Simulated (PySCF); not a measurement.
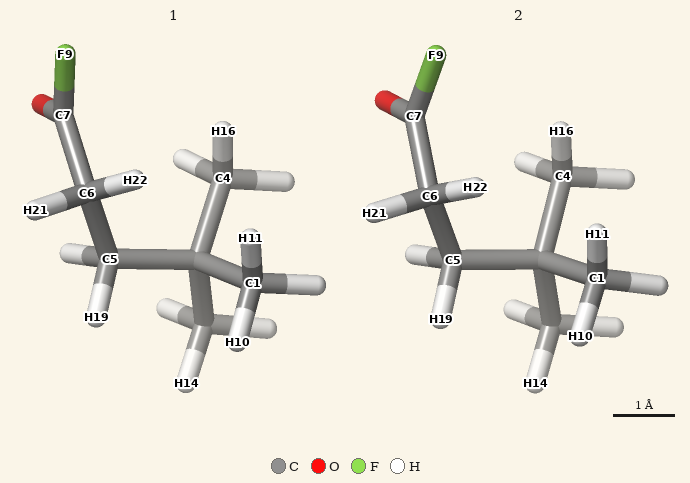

Two geometries of C$_{7}$H$_{13}$FO, drawn at one scale. One is the start of a relaxation, the other its converged end. The picture is a stick view, seen from a free direction.

Method: PBE0-D3(BJ)/def2-SVP geometry optimisation, gas phase in PySCF 2.14.0, density-fitted response routines. 

Q: Which one is relaxed?

A: Structure 1 is the relaxed one. The start comes from GFN2-xTB. Its atoms were then displaced at random by about 0.01 Å. The energy falls by 17.7 kJ/mol in 24 geometry steps. The largest move after the best rigid fit is that of the F atom, 0.43 Å. Largest moves by element: F 0.43 Å, H 0.17 Å, O 0.10 Å, C 0.10 Å. Among the contacts that change: C–H 1.056 → 1.102 Å, C–F 1.367 → 1.343 Å, C–H 1.082 → 1.102 Å, C–C 1.547 → 1.530 Å. Among the angles between lasting bonds that change: H–C–H 111.8° → 107.8°, H–C–H 108.2° → 104.9°, C–C–H 107.4° → 110.3°. The run took 6.5 min on 1 thread of Arm Neoverse V2, with other jobs on the host.
